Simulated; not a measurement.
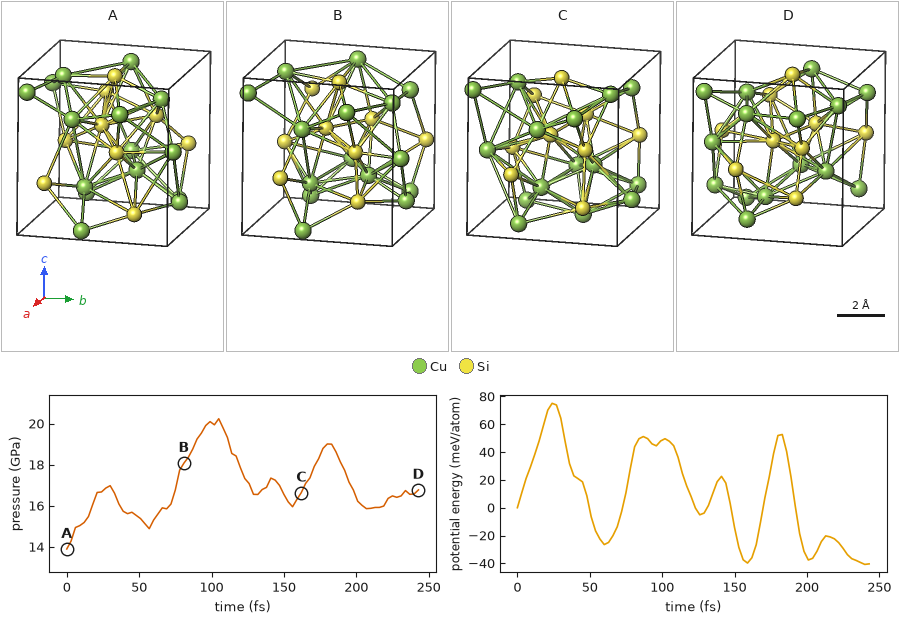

First-principles dynamics of an amorphous cell of composition Cu₅Si₃ (24 atoms in the cell), 243 fs long. Frames (A at 0 fs, B at 81 fs, C at 162 fs, D at 243 fs) and the history of the run. The picture is a ball-and-stick view of the simulation cell, seen slightly off an axis. Atoms that leave the cell re-enter on the other side. Bonds to atoms that aren't drawn are left out.

Level of theory: DFT PBE, scalar-relativistic, plane waves, PAW. Set-up: plane-wave cutoff 420 eV; k-point mesh 1 × 1 × 1; Fermi-Dirac smearing 0.185 eV; volume 0.96 times that of the reference cell; set temperature 2150 K; time step 3 fs.

What happens in this trajectory?

Answer. Root-mean-square distances from the starting positions over the second half, with the common drift of all atoms taken out: Si 0.74 Å, Cu 0.61 Å. Against the typical shortest distance between atoms in the first frame, about 2.3 Å these are large excursions, but over 243 fs one can't yet tell strong vibration from the start of diffusion. Bond changes: 4 Si–Si bonds form between 72 fs and 150 fs; 4 Si–Si bonds break between 84 fs and 237 fs. The mean temperature in the second half is 2112 K (standard deviation 327 K). The potential energy in the second half lies on average 10.2 meV per atom below the first frame. The mean pressure there is 16.9 GPa.

Limits of the set-up: the periodic images lie only 6.7 Å apart, so the values are limited by the cell's size.

The PBE dynamics run behind this (24 atoms in its input) took 4.7 min on 2 threads of Intel Xeon 6975P-C (Granite Rapids). The command was `dft run input.yaml --threads 2 --pin off --max-ram 5120MiB --backend cpu --events-out ev --progress --plain --runs-dir out`. The host was shared, so the time is rough. The program was a development build.
